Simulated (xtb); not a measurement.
# Run report: C$_{7}$H$_{5}$FO$_{2}$Ru, geometry relaxation (part 5 of 5)

The same run, continued: C$_{7}$H$_{5}$FO$_{2}$Ru (RuCp(CO)2F), SMILES [O+]#[C-]->[Ru+]1234([F])(<-[C-]#[O+])<-[cH]5[cH]->1[cH]->2[cH-]->3[cH]->45; GFN2-xTB (xtb 6.7.1 later snapshot). 

Geometry of the input (Å):
```
Ru -0.0656  -0.0805  -0.7319
C  -1.1538  0.0711  0.9816
C  -0.2618  1.0437  1.1039
C  0.9479  0.3362  1.0976
C  0.7217  -1.0768  1.1442
C  -0.6214  -1.2541  1.0360
H  -2.2912  0.2899  1.2096
H  -0.2460  2.1706  1.3318
H  2.0183  0.8356  1.2541
H  1.6098  -1.8455  1.1616
H  -1.1841  -2.0376  1.1083
C  1.3519  -0.0901  -1.9167
O  2.3837  -0.1657  -2.6142
C  -0.8210  1.2293  -1.8326
O  -1.2578  1.9917  -2.6097
F  -0.8541  -1.5493  -1.6785
```

Trajectory as extended XYZ, continued:
```
16
Properties=species:S:1:pos:R:3 step=9 energy=-914.83445
Ru   -0.0154   -0.0426   -0.8043
C    -1.2347    0.0905    1.0827
C    -0.1920    1.0622    1.1511
C     1.0494    0.3744    1.1355
C     0.7750   -1.0255    1.0623
C    -0.6286   -1.1883    1.0706
H    -2.2862    0.2859    1.2447
H    -0.3253    2.1193    1.3412
H     2.0193    0.8193    1.3165
H     1.5008   -1.8152    1.2028
H    -1.1556   -2.1325    1.1024
C     1.4422   -0.1364   -1.9489
O     2.3624   -0.1909   -2.6199
C    -0.8099    1.2031   -1.9270
O    -1.3019    1.9900   -2.5894
F    -0.9228   -1.5450   -1.7752
16
Properties=species:S:1:pos:R:3 step=10 energy=-914.83450
Ru   -0.0151   -0.0433   -0.8047
C    -1.2353    0.0911    1.0824
C    -0.1923    1.0625    1.1503
C     1.0492    0.3742    1.1345
C     0.7742   -1.0255    1.0622
C    -0.6296   -1.1877    1.0703
H    -2.2867    0.2865    1.2439
H    -0.3242    2.1198    1.3400
H     2.0190    0.8191    1.3158
H     1.4997   -1.8156    1.2030
H    -1.1539   -2.1333    1.1032
C     1.4422   -0.1369   -1.9496
O     2.3631   -0.1903   -2.6192
C    -0.8098    1.2029   -1.9266
O    -1.3028    1.9917   -2.5860
F    -0.9210   -1.5470   -1.7745
16
Properties=species:S:1:pos:R:3 step=11 energy=-914.83452
Ru   -0.0148   -0.0435   -0.8046
C    -1.2352    0.0912    1.0815
C    -0.1921    1.0625    1.1493
C     1.0494    0.3740    1.1343
C     0.7743   -1.0258    1.0627
C    -0.6295   -1.1877    1.0704
H    -2.2868    0.2863    1.2424
H    -0.3237    2.1200    1.3386
H     2.0191    0.8189    1.3157
H     1.4994   -1.8159    1.2039
H    -1.1542   -2.1332    1.1042
C     1.4423   -0.1369   -1.9499
O     2.3637   -0.1900   -2.6190
C    -0.8100    1.2031   -1.9257
O    -1.3043    1.9922   -2.5838
F    -0.9210   -1.5470   -1.7749
16
Properties=species:S:1:pos:R:3 step=12 energy=-914.83454
Ru   -0.0144   -0.0438   -0.8048
C    -1.2351    0.0913    1.0800
C    -0.1917    1.0625    1.1476
C     1.0496    0.3736    1.1338
C     0.7743   -1.0262    1.0632
C    -0.6295   -1.1876    1.0702
H    -2.2867    0.2866    1.2404
H    -0.3230    2.1202    1.3362
H     2.0193    0.8185    1.3154
H     1.4990   -1.8166    1.2062
H    -1.1546   -2.1330    1.1055
C     1.4429   -0.1367   -1.9500
O     2.3648   -0.1896   -2.6185
C    -0.8111    1.2031   -1.9245
O    -1.3069    1.9933   -2.5798
F    -0.9204   -1.5473   -1.7758
16
Properties=species:S:1:pos:R:3 step=13 energy=-914.83455
Ru   -0.0141   -0.0442   -0.8050
C    -1.2350    0.0915    1.0795
C    -0.1915    1.0626    1.1470
C     1.0497    0.3735    1.1338
C     0.7741   -1.0263    1.0635
C    -0.6298   -1.1875    1.0703
H    -2.2867    0.2873    1.2395
H    -0.3229    2.1203    1.3351
H     2.0194    0.8182    1.3151
H     1.4986   -1.8165    1.2062
H    -1.1549   -2.1329    1.1059
C     1.4435   -0.1369   -1.9499
O     2.3656   -0.1896   -2.6183
C    -0.8114    1.2029   -1.9239
O    -1.3086    1.9938   -2.5775
F    -0.9195   -1.5478   -1.7763
16
Properties=species:S:1:pos:R:3 step=14 energy=-914.83455
Ru   -0.0140   -0.0444   -0.8052
C    -1.2350    0.0917    1.0793
C    -0.1913    1.0626    1.1469
C     1.0497    0.3734    1.1338
C     0.7740   -1.0264    1.0635
C    -0.6300   -1.1874    1.0702
H    -2.2866    0.2878    1.2394
H    -0.3228    2.1203    1.3349
H     2.0196    0.8180    1.3151
H     1.4985   -1.8167    1.2064
H    -1.1553   -2.1326    1.1057
C     1.4438   -0.1368   -1.9499
O     2.3659   -0.1895   -2.6182
C    -0.8118    1.2027   -1.9238
O    -1.3095    1.9939   -2.5765
F    -0.9187   -1.5483   -1.7764
16
Properties=species:S:1:pos:R:3 step=15 energy=-914.83455
Ru   -0.0137   -0.0446   -0.8054
C    -1.2349    0.0921    1.0791
C    -0.1910    1.0628    1.1468
C     1.0498    0.3733    1.1338
C     0.7738   -1.0264    1.0634
C    -0.6302   -1.1872    1.0701
H    -2.2864    0.2884    1.2391
H    -0.3224    2.1205    1.3348
H     2.0198    0.8176    1.3152
H     1.4982   -1.8169    1.2065
H    -1.1560   -2.1321    1.1051
C     1.4442   -0.1366   -1.9499
O     2.3663   -0.1892   -2.6182
C    -0.8123    1.2022   -1.9238
O    -1.3109    1.9938   -2.5754
F    -0.9175   -1.5492   -1.7763
```

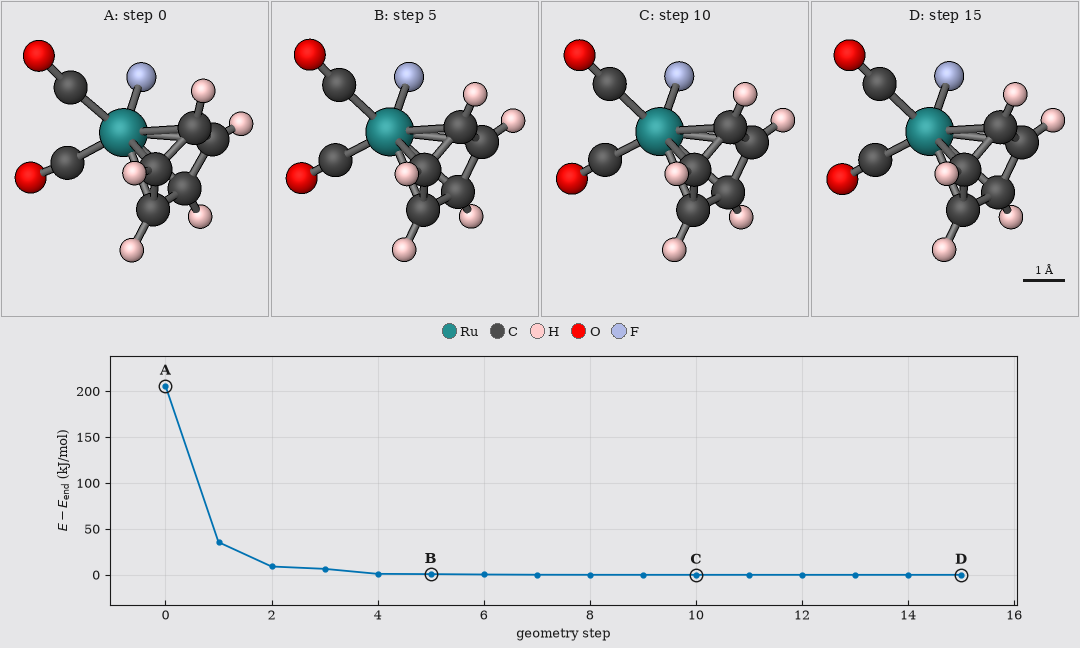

**Figure 1.** Frames of the relaxation (ball-and-stick view, seen at a tilt) above the curves, on which the letters mark them (steps are counted from 0).

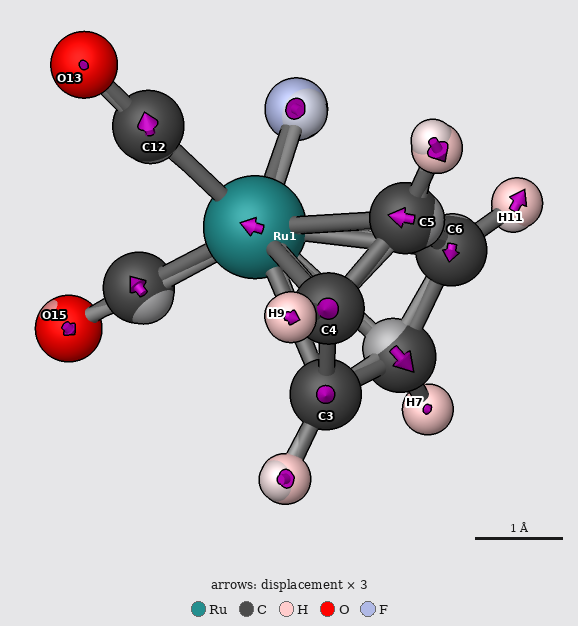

**Figure 2.** Start (faint) and end (solid) with the displacements as pink arrows, magnified 3 times (ball-and-stick view, seen at a tilt). The two geometries are laid on each other by the best rigid fit. The largest moves after the best rigid fit, 0.13 Å, are those of C2 and H10. Largest moves by element: C 0.13 Å, H 0.12 Å, F 0.12 Å, Ru 0.10 Å, O 0.06 Å. Among the contacts that change: Ru1–C2 2.036 → 2.250 Å, Ru1–C4 2.133 → 2.251 Å, C6–H11 0.967 → 1.082 Å, C4–H9 1.191 → 1.082 Å. Among the angles that change: C2–C3–H8 138.3° → 125.7°, C3–C2–C6 115.2° → 107.6°, Ru1–C5–H10 124.2° → 131.5°. After 15 geometry steps the energy has fallen by 205.9 kJ/mol. (Atoms are counted from 1 in the order of the input.)

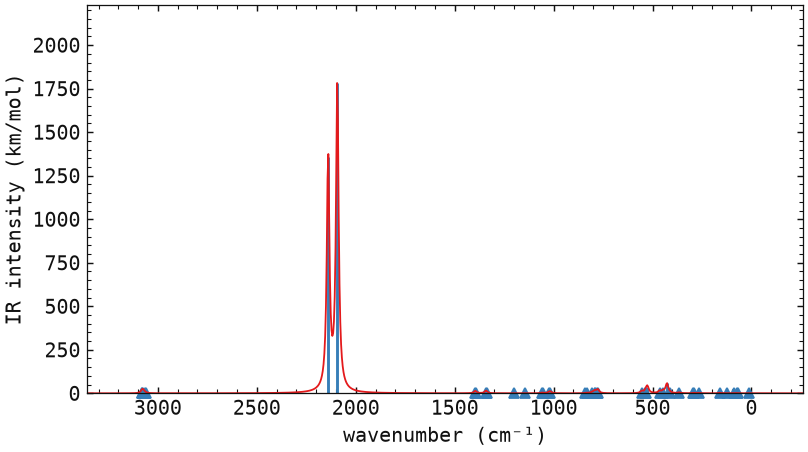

**Figure 3.** Harmonic infrared spectrum, unscaled: sticks (degenerate modes added up, dark ones marked on the axis) with a Lorentzian envelope of 16 cm⁻¹ full width, scaled to the tallest stick. 42 modes from 15 to 3082 cm⁻¹, none imaginary. The strongest line is at 2093 cm⁻¹ (1782 km/mol).

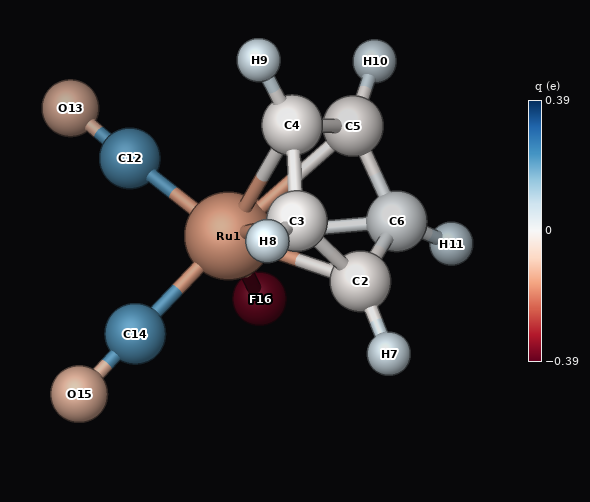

**Figure 4.** Mulliken charges, as the colour of each atom (ball-and-stick view, seen at a tilt; atoms are numbered from 1 in the order of the input). By element: Ru −0.15, C −0.01 to +0.21, H +0.07 to +0.08, O −0.11 and F −0.37 e.

Run time: the xtb run behind this (16 atoms in its input) took 1.9 s on one thread of Arm Neoverse N1. Command: `xtb geom.xyz --ohess vtight > out.txt 2> xtb.err`. The host was shared, so the time is rough.
